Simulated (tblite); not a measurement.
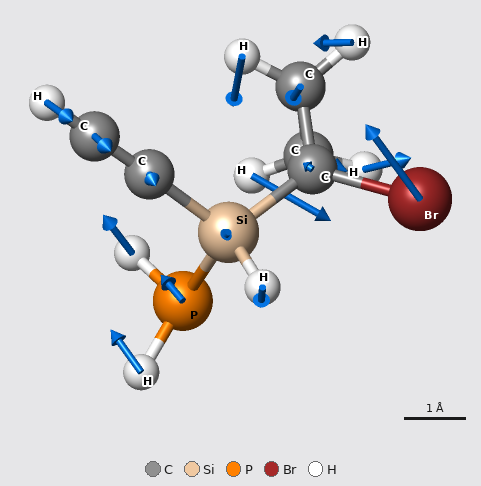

A relaxation of C5H8BrPSi. The starting structure is drawn; blue arrows show the displacements, at their true length. The two geometries are superimposed by the best rigid fit.

The picture is a ball-and-stick view, seen at a tilt.

The calculation used tblite, GFN2-xTB geometry optimisation, gas phase. 

Describe the change and its energy.

After 162 geometry steps the energy has fallen by 98.5 kJ/mol. The largest move after the best rigid fit is that of the Br atom, 1.76 Å. Largest moves by element: Br 1.76 Å, H 1.57 Å, C 0.72 Å, P 0.68 Å, Si 0.23 Å. Among the contacts that change: H–P 1.455 → 1.380 Å, P–Si 2.195 → 2.249 Å, C–H 1.131 → 1.080 Å, C–Si 1.803 → 1.852 Å. Bond angles that change, for instance: H–P–H 111.8° → 92.3°, Si–P–H 112.7° → 95.4°, Si–P–H 108.8° → 93.9°. Among other motions, torsion angles change about C–Si by about 60°.

The GFN2-xTB geometry optimisation behind this (16 atoms in its input) took 2.7 s on one thread of Arm Neoverse N1, with a peak memory of 0.18 GiB. The host was shared, so the time is rough.
